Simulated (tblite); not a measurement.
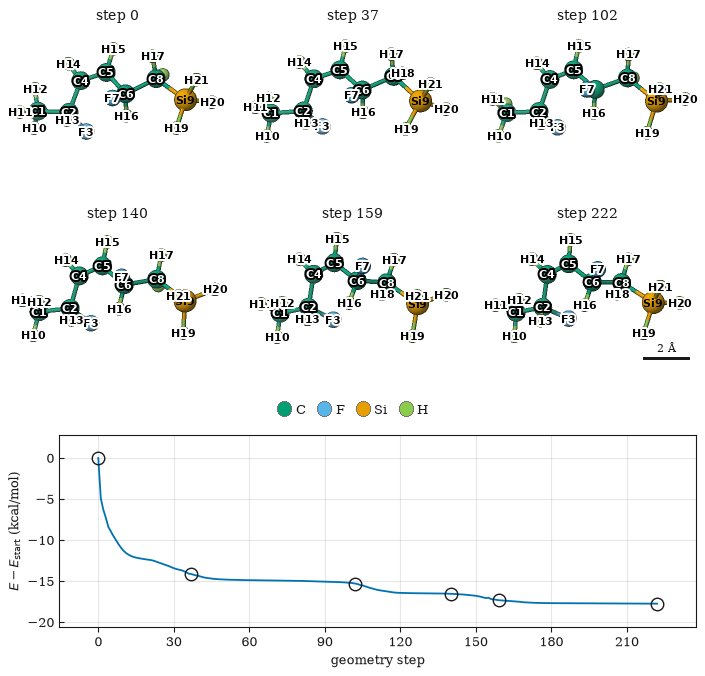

Frames of a relaxation of C6H12F2Si, marked on the history of the run. Style: ball-and-stick. Shown at a tilt.

Level of theory: tblite, GFN2-xTB geometry optimisation, gas phase. 

Question: Describe the path.

Answer: After 222 geometry steps the energy has fallen by 17.7 kcal/mol. The atom that moves furthest after the best rigid fit is F7 (1.47 Å). By element the largest moves are F 1.47 Å, H 1.39 Å, C 0.75 Å, Si 0.40 Å. Near-neighbour distances that change, for instance: C8–Si9 1.838 → 1.907 Å, C1–H12 1.131 → 1.088 Å, C8–H18 1.122 → 1.089 Å, C6–F7 1.358 → 1.390 Å. Among the angles between lasting bonds that change: F3–C2–H13 112.7° → 104.6°, C8–Si9–H19 116.2° → 108.6°, C1–C2–C4 105.6° → 112.5°. Groups turn about C5–C6 by about 65°, C8–Si9 by about 55°, C1–C2 by about 45°. The run took 3.3 s on 1 thread of Arm Neoverse N1, on a shared host. From step 0 to 37: H atoms move most (0.57 Å), energy −14.1 kcal/mol. From step 37 to 102: H19 moves most (0.54 Å), energy −1.15 kcal/mol. From step 102 to 140: H21 moves most (0.63 Å), energy −1.25 kcal/mol. From step 140 to 159: H16 moves most (0.65 Å), energy −0.78 kcal/mol. From step 159 to 222: H21 moves most (0.59 Å), energy −0.43 kcal/mol.

```
step  E − E(0), kcal/mol
   0                0.00
   1               -4.93
   2               -6.30
   3               -7.28
   4               -8.39
   5               -8.95
   6               -9.49
   7               -9.98
   8              -10.48
   9              -10.91
  10              -11.28
  21              -12.43
  32              -13.59
  43              -14.60
  55              -14.84
  66              -14.90
  77              -14.94
  88              -15.03
  99              -15.17
 110              -15.99
 122              -16.44
 133              -16.48
 144              -16.59
 155              -17.01
 166              -17.47
 177              -17.66
 189              -17.68
 200              -17.69
 211              -17.71
 222              -17.73
```
